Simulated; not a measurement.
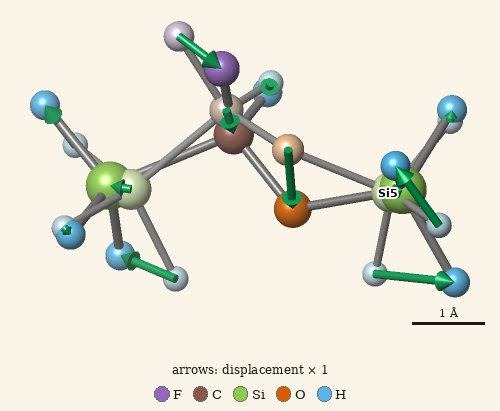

This is a relaxation of CH₇FOSi₂ (coarse preliminary run). The starting structure is drawn faded, the final one solid; green arrows show the displacements, at their true length. The two geometries are superimposed by the best rigid fit.

Style: ball-and-stick. Shown at a tilt.

The start comes from a force field.

Computed with RKS PBE-D4/def2-SVP. (force threshold 0.03 eV/Å; at most 200 steps)

Q: Describe the change and its energy.

A: The energy falls by 0.643 eV in 17 accepted moves (18 points after the start). Largest force component: 2.8 eV/Å at the start, 0.022 eV/Å at the end. The line search rejected the trial step at point 3 of the run, counted from 0. An H atom moves most after the best rigid fit: 1.40 Å. Largest moves by element: H 1.40 Å, O 1.26 Å, F 0.80 Å, C 0.46 Å, Si 0.31 Å. Among the contacts that change: O–Si 1.611 → 1.705 Å, C–F 1.325 → 1.408 Å, C–O 1.472 → 1.390 Å, C–Si 1.864 → 1.929 Å. Bond angles that change, for instance: Si–C–O 117.4° → 108.8°, H–Si–H 105.0° → 110.5°, C–Si–H 113.5° → 109.2°. Among other motions, groups turn about O–Si by about 100°, C–O by about 90°. The run took 27 s on 4 threads of Arm Neoverse V1, with other jobs on the host.
